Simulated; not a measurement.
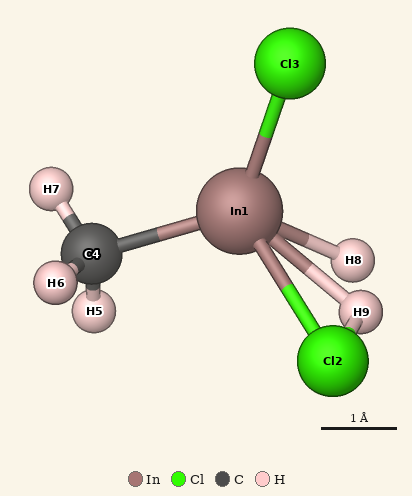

The structure as given in the input (ball-and-stick view, seen at a tilt; atoms are numbered from 1 in the order of the input). Sticks mark near contacts. Bond lengths as drawn: Cl–H 1.53 Å, Cl–In 2.35 to 2.70 Å, C–H 1.09 Å, C–In 2.14 Å and H–In 1.89 to 2.13 Å.

CH₅Cl₂In: molecular dynamics (part 1 of 2)

CH₅Cl₂In, computed with RKS BHLYP-D4/def2-SVP.

It belongs to a series of runs on one base structure; here: dynamics from the highest image of the converged band. Figures and captions count atoms from 1; the log counts them from 0 in places.

What the program printed
```
Engine: dft, x86_64-unknown-linux-gnu
Functional definition: BHLYP
  parameter a = 0.5
  exchange = (1 - a)*b88_x + a*exact_x
  correlation = lyp_c
1143 factors; integrals over basis functions are off by at most 4.0e-4 eV
mean field evaluation 1: about -31322.9964 eV, gradient 3.8e1 eV
mean field evaluation 2: about -31323.3192 eV, gradient 3.5e1 eV
mean field evaluation 4: about -31326.7142 eV, gradient 9.5e-1 eV
mean field evaluation 8: about -31326.7641 eV, gradient 1.5e-2 eV
mean field -31326.76414473 eV, -1151.2373482753 hartree, gradient 6.8e-5 eV, S^2 0.000000; 0 other end points of the search recorded, 0 dependent functions left out
the calculation of the forces begins
reference -31326.76433567 eV, -1151.2373552925 hartree; 33, 33 occupied and 68, 68 virtual orbitals, 1143 factors
md step     0: t =     0.00 fs  T =   300.0 K  F+E_penalty+E_count = -31327.05281761 eV  E_kin = 0.271446 eV  conserved = -31326.78137162 eV  (25 SCF iters)
these checks for a lower state are left out or cut short: starts, cluster_reference, orbital_swaps, neighbouring_geometries, increment
1143 factors; integrals over basis functions are off by at most 4.3e-4 eV
mean field evaluation 16: about -31326.7054 eV, gradient 1.2e0 eV
mean field -31326.75923399 eV, -1151.2371678092 hartree, gradient 1.7e-5 eV, S^2 0.000000; 0 other end points of the search recorded, 0 dependent functions left out
the calculation of the forces begins
reference -31326.75942484 eV, -1151.2371748226 hartree; 33, 33 occupied and 68, 68 virtual orbitals, 1143 factors
md step     1: t =     0.50 fs  T =   294.8 K  F+E_penalty+E_count = -31327.04786583 eV  E_kin = 0.266726 eV  conserved = -31326.78113973 eV  (31 SCF iters, 3 dispersion substeps)
[... from here on the SCF iterations and repeated set-up lines of each step are left out, up to the last step ...]
md step     2: t =     1.00 fs  T =   281.0 K  F+E_penalty+E_count = -31327.03503981 eV  E_kin = 0.254283 eV  conserved = -31326.78075724 eV  (31 SCF iters, 3 dispersion substeps)
md step     3: t =     1.50 fs  T =   264.9 K  F+E_penalty+E_count = -31327.02004105 eV  E_kin = 0.239687 eV  conserved = -31326.78035386 eV  (31 SCF iters, 3 dispersion substeps)
md step     4: t =     2.00 fs  T =   253.1 K  F+E_penalty+E_count = -31327.00906735 eV  E_kin = 0.229031 eV  conserved = -31326.78003658 eV  (31 SCF iters, 3 dispersion substeps)
md step     5: t =     2.50 fs  T =   251.1 K  F+E_penalty+E_count = -31327.00709197 eV  E_kin = 0.227216 eV  conserved = -31326.77987554 eV  (31 SCF iters, 3 dispersion substeps)
md step     6: t =     3.00 fs  T =   261.7 K  F+E_penalty+E_count = -31327.01671641 eV  E_kin = 0.236815 eV  conserved = -31326.77990132 eV  (31 SCF iters, 3 dispersion substeps)
md step     7: t =     3.50 fs  T =   284.6 K  F+E_penalty+E_count = -31327.03765541 eV  E_kin = 0.257544 eV  conserved = -31326.78011109 eV  (31 SCF iters, 3 dispersion substeps)
md step     8: t =     4.00 fs  T =   316.4 K  F+E_penalty+E_count = -31327.06679212 eV  E_kin = 0.286319 eV  conserved = -31326.78047287 eV  (31 SCF iters, 3 dispersion substeps)
md step     9: t =     4.50 fs  T =   351.2 K  F+E_penalty+E_count = -31327.09871970 eV  E_kin = 0.317790 eV  conserved = -31326.78093015 eV  (31 SCF iters, 3 dispersion substeps)
md step    10: t =     5.00 fs  T =   381.6 K  F+E_penalty+E_count = -31327.12671121 eV  E_kin = 0.345314 eV  conserved = -31326.78139704 eV  (31 SCF iters, 3 dispersion substeps)
md step    11: t =     5.50 fs  T =   400.5 K  F+E_penalty+E_count = -31327.14414224 eV  E_kin = 0.362387 eV  conserved = -31326.78175568 eV  (31 SCF iters, 3 dispersion substeps)
md step    12: t =     6.00 fs  T =   402.8 K  F+E_penalty+E_count = -31327.14635183 eV  E_kin = 0.364480 eV  conserved = -31326.78187176 eV  (31 SCF iters, 3 dispersion substeps)
md step    13: t =     6.50 fs  T =   387.9 K  F+E_penalty+E_count = -31327.13264210 eV  E_kin = 0.350995 eV  conserved = -31326.78164706 eV  (31 SCF iters, 3 dispersion substeps)
md step    14: t =     7.00 fs  T =   360.8 K  F+E_penalty+E_count = -31327.10759806 eV  E_kin = 0.326501 eV  conserved = -31326.78109711 eV  (31 SCF iters, 3 dispersion substeps)
md step    15: t =     7.50 fs  T =   331.8 K  F+E_penalty+E_count = -31327.08059527 eV  E_kin = 0.300193 eV  conserved = -31326.78040249 eV  (30 SCF iters, 3 dispersion substeps)
md step    16: t =     8.00 fs  T =   312.8 K  F+E_penalty+E_count = -31327.06286694 eV  E_kin = 0.283007 eV  conserved = -31326.77985945 eV  (26 SCF iters, 3 dispersion substeps)
md step    17: t =     8.50 fs  T =   313.0 K  F+E_penalty+E_count = -31327.06296614 eV  E_kin = 0.283235 eV  conserved = -31326.77973065 eV  (31 SCF iters, 3 dispersion substeps)
md step    18: t =     9.00 fs  T =   334.6 K  F+E_penalty+E_count = -31327.08285023 eV  E_kin = 0.302757 eV  conserved = -31326.78009361 eV  (31 SCF iters, 3 dispersion substeps)
md step    19: t =     9.50 fs  T =   371.4 K  F+E_penalty+E_count = -31327.11680602 eV  E_kin = 0.336013 eV  conserved = -31326.78079295 eV  (31 SCF iters, 3 dispersion substeps)
md step    20: t =    10.00 fs  T =   411.5 K  F+E_penalty+E_count = -31327.15387915 eV  E_kin = 0.372352 eV  conserved = -31326.78152697 eV  (31 SCF iters, 3 dispersion substeps)
md step    21: t =    10.50 fs  T =   442.6 K  F+E_penalty+E_count = -31327.18249680 eV  E_kin = 0.400489 eV  conserved = -31326.78200764 eV  (31 SCF iters, 3 dispersion substeps)
md step    22: t =    11.00 fs  T =   456.2 K  F+E_penalty+E_count = -31327.19489805 eV  E_kin = 0.412806 eV  conserved = -31326.78209188 eV  (31 SCF iters, 3 dispersion substeps)
md step    23: t =    11.50 fs  T =   450.5 K  F+E_penalty+E_count = -31327.18940287 eV  E_kin = 0.407589 eV  conserved = -31326.78181376 eV  (31 SCF iters, 3 dispersion substeps)
md step    24: t =    12.00 fs  T =   429.6 K  F+E_penalty+E_count = -31327.16999647 eV  E_kin = 0.388671 eV  conserved = -31326.78132520 eV  (31 SCF iters, 3 dispersion substeps)
md step    25: t =    12.50 fs  T =   401.5 K  F+E_penalty+E_count = -31327.14406641 eV  E_kin = 0.363260 eV  conserved = -31326.78080623 eV  (31 SCF iters, 3 dispersion substeps)
md step    26: t =    13.00 fs  T =   374.9 K  F+E_penalty+E_count = -31327.11962929 eV  E_kin = 0.339231 eV  conserved = -31326.78039805 eV  (32 SCF iters, 3 dispersion substeps)
md step    27: t =    13.50 fs  T =   356.9 K  F+E_penalty+E_count = -31327.10309045 eV  E_kin = 0.322913 eV  conserved = -31326.78017701 eV  (32 SCF iters, 3 dispersion substeps)
md step    28: t =    14.00 fs  T =   351.3 K  F+E_penalty+E_count = -31327.09798562 eV  E_kin = 0.317826 eV  conserved = -31326.78015938 eV  (32 SCF iters, 3 dispersion substeps)
md step    29: t =    14.50 fs  T =   358.5 K  F+E_penalty+E_count = -31327.10466971 eV  E_kin = 0.324350 eV  conserved = -31326.78031954 eV  (31 SCF iters, 3 dispersion substeps)
md step    30: t =    15.00 fs  T =   375.9 K  F+E_penalty+E_count = -31327.12069785 eV  E_kin = 0.340092 eV  conserved = -31326.78060579 eV  (31 SCF iters, 3 dispersion substeps)
md step    31: t =    15.50 fs  T =   398.7 K  F+E_penalty+E_count = -31327.14166308 eV  E_kin = 0.360717 eV  conserved = -31326.78094643 eV  (31 SCF iters, 3 dispersion substeps)
md step    32: t =    16.00 fs  T =   421.2 K  F+E_penalty+E_count = -31327.16236668 eV  E_kin = 0.381112 eV  conserved = -31326.78125436 eV  (31 SCF iters, 3 dispersion substeps)
md step    33: t =    16.50 fs  T =   438.5 K  F+E_penalty+E_count = -31327.17820696 eV  E_kin = 0.396763 eV  conserved = -31326.78144432 eV  (26 SCF iters, 3 dispersion substeps)
md step    34: t =    17.00 fs  T =   447.6 K  F+E_penalty+E_count = -31327.18648150 eV  E_kin = 0.405011 eV  conserved = -31326.78147095 eV  (31 SCF iters, 3 dispersion substeps)
md step    35: t =    17.50 fs  T =   448.3 K  F+E_penalty+E_count = -31327.18703084 eV  E_kin = 0.405667 eV  conserved = -31326.78136403 eV  (31 SCF iters, 3 dispersion substeps)
md step    36: t =    18.00 fs  T =   442.7 K  F+E_penalty+E_count = -31327.18174443 eV  E_kin = 0.400531 eV  conserved = -31326.78121347 eV  (31 SCF iters, 3 dispersion substeps)
md step    37: t =    18.50 fs  T =   433.4 K  F+E_penalty+E_count = -31327.17320584 eV  E_kin = 0.392118 eV  conserved = -31326.78108799 eV  (30 SCF iters, 3 dispersion substeps)
md step    38: t =    19.00 fs  T =   422.9 K  F+E_penalty+E_count = -31327.16364395 eV  E_kin = 0.382675 eV  conserved = -31326.78096931 eV  (31 SCF iters, 3 dispersion substeps)
md step    39: t =    19.50 fs  T =   413.6 K  F+E_penalty+E_count = -31327.15508220 eV  E_kin = 0.374277 eV  conserved = -31326.78080504 eV  (31 SCF iters, 3 dispersion substeps)
md step    40: t =    20.00 fs  T =   408.2 K  F+E_penalty+E_count = -31327.14995055 eV  E_kin = 0.369316 eV  conserved = -31326.78063408 eV  (31 SCF iters, 3 dispersion substeps)
md step    41: t =    20.50 fs  T =   408.8 K  F+E_penalty+E_count = -31327.15050036 eV  E_kin = 0.369902 eV  conserved = -31326.78059847 eV  (31 SCF iters, 3 dispersion substeps)
md step    42: t =    21.00 fs  T =   415.7 K  F+E_penalty+E_count = -31327.15689164 eV  E_kin = 0.376101 eV  conserved = -31326.78079041 eV  (31 SCF iters, 3 dispersion substeps)
md step    43: t =    21.50 fs  T =   425.4 K  F+E_penalty+E_count = -31327.16601043 eV  E_kin = 0.384886 eV  conserved = -31326.78112408 eV  (31 SCF iters, 3 dispersion substeps)
md step    44: t =    22.00 fs  T =   432.5 K  F+E_penalty+E_count = -31327.17273992 eV  E_kin = 0.391341 eV  conserved = -31326.78139874 eV  (31 SCF iters, 3 dispersion substeps)
md step    45: t =    22.50 fs  T =   432.5 K  F+E_penalty+E_count = -31327.17284142 eV  E_kin = 0.391374 eV  conserved = -31326.78146763 eV  (31 SCF iters, 3 dispersion substeps)
md step    46: t =    23.00 fs  T =   424.2 K  F+E_penalty+E_count = -31327.16511418 eV  E_kin = 0.383787 eV  conserved = -31326.78132701 eV  (30 SCF iters, 3 dispersion substeps)
md step    47: t =    23.50 fs  T =   409.4 K  F+E_penalty+E_count = -31327.15152264 eV  E_kin = 0.370446 eV  conserved = -31326.78107679 eV  (31 SCF iters, 3 dispersion substeps)
md step    48: t =    24.00 fs  T =   392.3 K  F+E_penalty+E_count = -31327.13576979 eV  E_kin = 0.354935 eV  conserved = -31326.78083439 eV  (31 SCF iters, 3 dispersion substeps)
md step    49: t =    24.50 fs  T =   376.7 K  F+E_penalty+E_count = -31327.12153868 eV  E_kin = 0.340860 eV  conserved = -31326.78067839 eV  (32 SCF iters, 3 dispersion substeps)
md step    50: t =    25.00 fs  T =   365.4 K  F+E_penalty+E_count = -31327.11126957 eV  E_kin = 0.330634 eV  conserved = -31326.78063573 eV  (26 SCF iters, 3 dispersion substeps)
md step    51: t =    25.50 fs  T =   359.2 K  F+E_penalty+E_count = -31327.10572265 eV  E_kin = 0.325034 eV  conserved = -31326.78068884 eV  (32 SCF iters, 3 dispersion substeps)
md step    52: t =    26.00 fs  T =   357.5 K  F+E_penalty+E_count = -31327.10423586 eV  E_kin = 0.323448 eV  conserved = -31326.78078800 eV  (32 SCF iters, 3 dispersion substeps)
md step    53: t =    26.50 fs  T =   358.8 K  F+E_penalty+E_count = -31327.10548700 eV  E_kin = 0.324620 eV  conserved = -31326.78086684 eV  (26 SCF iters, 3 dispersion substeps)
md step    54: t =    27.00 fs  T =   362.1 K  F+E_penalty+E_count = -31327.10849028 eV  E_kin = 0.327617 eV  conserved = -31326.78087297 eV  (26 SCF iters, 3 dispersion substeps)
md step    55: t =    27.50 fs  T =   367.5 K  F+E_penalty+E_count = -31327.11333994 eV  E_kin = 0.332527 eV  conserved = -31326.78081256 eV  (25 SCF iters, 3 dispersion substeps)
md step    56: t =    28.00 fs  T =   376.1 K  F+E_penalty+E_count = -31327.12104648 eV  E_kin = 0.340269 eV  conserved = -31326.78077776 eV  (25 SCF iters, 3 dispersion substeps)
md step    57: t =    28.50 fs  T =   388.2 K  F+E_penalty+E_count = -31327.13213559 eV  E_kin = 0.351235 eV  conserved = -31326.78090042 eV  (25 SCF iters, 3 dispersion substeps)
md step    58: t =    29.00 fs  T =   401.8 K  F+E_penalty+E_count = -31327.14475370 eV  E_kin = 0.363526 eV  conserved = -31326.78122820 eV  (25 SCF iters, 3 dispersion substeps)
md step    59: t =    29.50 fs  T =   411.7 K  F+E_penalty+E_count = -31327.15409532 eV  E_kin = 0.372478 eV  conserved = -31326.78161768 eV  (25 SCF iters, 3 dispersion substeps)
md step    60: t =    30.00 fs  T =   412.0 K  F+E_penalty+E_count = -31327.15459041 eV  E_kin = 0.372803 eV  conserved = -31326.78178749 eV  (25 SCF iters, 3 dispersion substeps)
md step    61: t =    30.50 fs  T =   400.6 K  F+E_penalty+E_count = -31327.14399197 eV  E_kin = 0.362454 eV  conserved = -31326.78153761 eV  (24 SCF iters, 3 dispersion substeps)
md step    62: t =    31.00 fs  T =   381.6 K  F+E_penalty+E_count = -31327.12619384 eV  E_kin = 0.345240 eV  conserved = -31326.78095359 eV  (24 SCF iters, 3 dispersion substeps)
md step    63: t =    31.50 fs  T =   364.2 K  F+E_penalty+E_count = -31327.10990706 eV  E_kin = 0.329525 eV  conserved = -31326.78038225 eV  (24 SCF iters, 3 dispersion substeps)
md step    64: t =    32.00 fs  T =   357.5 K  F+E_penalty+E_count = -31327.10359754 eV  E_kin = 0.323431 eV  conserved = -31326.78016688 eV  (24 SCF iters, 3 dispersion substeps)
md step    65: t =    32.50 fs  T =   364.8 K  F+E_penalty+E_count = -31327.11046471 eV  E_kin = 0.330080 eV  conserved = -31326.78038456 eV  (25 SCF iters, 3 dispersion substeps)
md step    66: t =    33.00 fs  T =   382.8 K  F+E_penalty+E_count = -31327.12720665 eV  E_kin = 0.346372 eV  conserved = -31326.78083477 eV  (25 SCF iters, 3 dispersion substeps)
md step    67: t =    33.50 fs  T =   404.1 K  F+E_penalty+E_count = -31327.14683913 eV  E_kin = 0.365596 eV  conserved = -31326.78124348 eV  (26 SCF iters, 3 dispersion substeps)
md step    68: t =    34.00 fs  T =   421.4 K  F+E_penalty+E_count = -31327.16273979 eV  E_kin = 0.381286 eV  conserved = -31326.78145383 eV  (26 SCF iters, 3 dispersion substeps)
md step    69: t =    34.50 fs  T =   430.7 K  F+E_penalty+E_count = -31327.17115045 eV  E_kin = 0.389691 eV  conserved = -31326.78145941 eV  (26 SCF iters, 3 dispersion substeps)
md step    70: t =    35.00 fs  T =   431.2 K  F+E_penalty+E_count = -31327.17146827 eV  E_kin = 0.390130 eV  conserved = -31326.78133819 eV  (26 SCF iters, 3 dispersion substeps)
md step    71: t =    35.50 fs  T =   424.4 K  F+E_penalty+E_count = -31327.16520749 eV  E_kin = 0.384033 eV  conserved = -31326.78117427 eV  (27 SCF iters, 3 dispersion substeps)
md step    72: t =    36.00 fs  T =   413.1 K  F+E_penalty+E_count = -31327.15476831 eV  E_kin = 0.373752 eV  conserved = -31326.78101674 eV  (25 SCF iters, 3 dispersion substeps)
md step    73: t =    36.50 fs  T =   399.9 K  F+E_penalty+E_count = -31327.14268507 eV  E_kin = 0.361817 eV  conserved = -31326.78086773 eV  (25 SCF iters, 3 dispersion substeps)
md step    74: t =    37.00 fs  T =   387.7 K  F+E_penalty+E_count = -31327.13153682 eV  E_kin = 0.350838 eV  conserved = -31326.78069924 eV  (25 SCF iters, 3 dispersion substeps)
these checks for a lower state are left out or cut short: starts, cluster_reference, orbital_swaps, neighbouring_geometries, increment
1138 factors; integrals over basis functions are off by at most 4.1e-4 eV
mean field -31326.84724037 eV, -1151.2404019838 hartree, gradient 1.3e-5 eV, S^2 0.000000; 0 other end points of the search recorded, 0 dependent functions left out
the calculation of the forces begins
reference -31326.84743758 eV, -1151.2404092312 hartree; 33, 33 occupied and 68, 68 virtual orbitals, 1138 factors
1138 factors; integrals over basis functions are off by at most 4.1e-4 eV
mean field -31326.84724037 eV, -1151.2404019838 hartree, gradient 1.3e-5 eV, S^2 0.000000; 1 other end points of the search recorded, 0 dependent functions left out
the calculation of the forces begins
reference -31326.84743758 eV, -1151.2404092312 hartree; 33, 33 occupied and 68, 68 virtual orbitals, 1138 factors
md step    75: t =    37.50 fs  T =   380.0 K  F+E_penalty+E_count = -31327.12427942 eV  E_kin = 0.343788 eV  conserved = -31326.78049185 eV  (27 SCF iters, 3 dispersion substeps)
```

The BHLYP-D4/def2-SVP dynamics run behind this (9 atoms in its input) took 4.5 min of wall time on 2 threads of Intel Xeon Platinum 8259CL (Skylake/Cascade Lake), with a peak memory of 0.26 GiB. The command was `dft run input.yaml --threads 2 --pin off --max-ram 3072MiB --backend cpu --events-out ev --progress --plain --runs-dir out`. The host was shared with other jobs. The program was a development build.
